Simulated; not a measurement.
# Pair distribution of 71SiO₂–29BaO (mol %) glass

A 71SiO₂–29BaO (mol %) glass at 3.44 g/cm³. 65 atoms were held at 4000 K as a melt, then quenched to 300 K at 100 K/ps, with the pair potential of Pedone and co-workers (2006). After that the atoms were relaxed with PBE in the fixed cell. g(r) compares the number of pairs at each distance with that of a uniform spread of atoms, here smoothed by 0.05 Å. Other pairs aren't drawn.

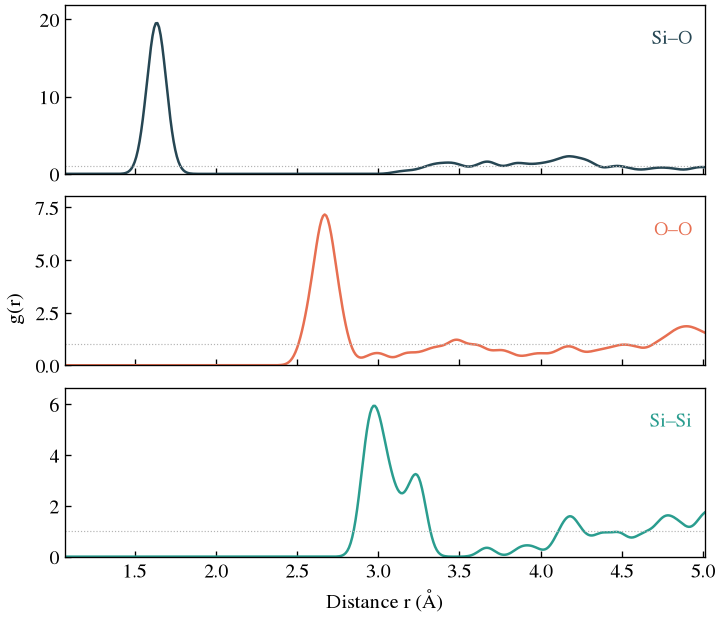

The Si–O bonds average 1.64 Å, with a spread of 0.03 Å, and no Si–O pair lies between 1.73 and 3.12 Å, so neighbours can be counted without a choice of cutoff: every Si atom has four. The first O–O peak is at 2.67 Å, 1.63 times the bond length; in a regular tetrahedron the edge is 1.63 times the distance from the centre to a corner. Beyond 5.0 Å, half the width of the box, the cell's own copies would show.

Unless a measurement is named, the values are calculated.

The run (relaxation of atoms, PBE, Ba7Si17O41, 65 atoms, k-mesh 1×1×1, cutoff 420 eV) took 58 s on 4 threads of Arm Neoverse V2, shared host.
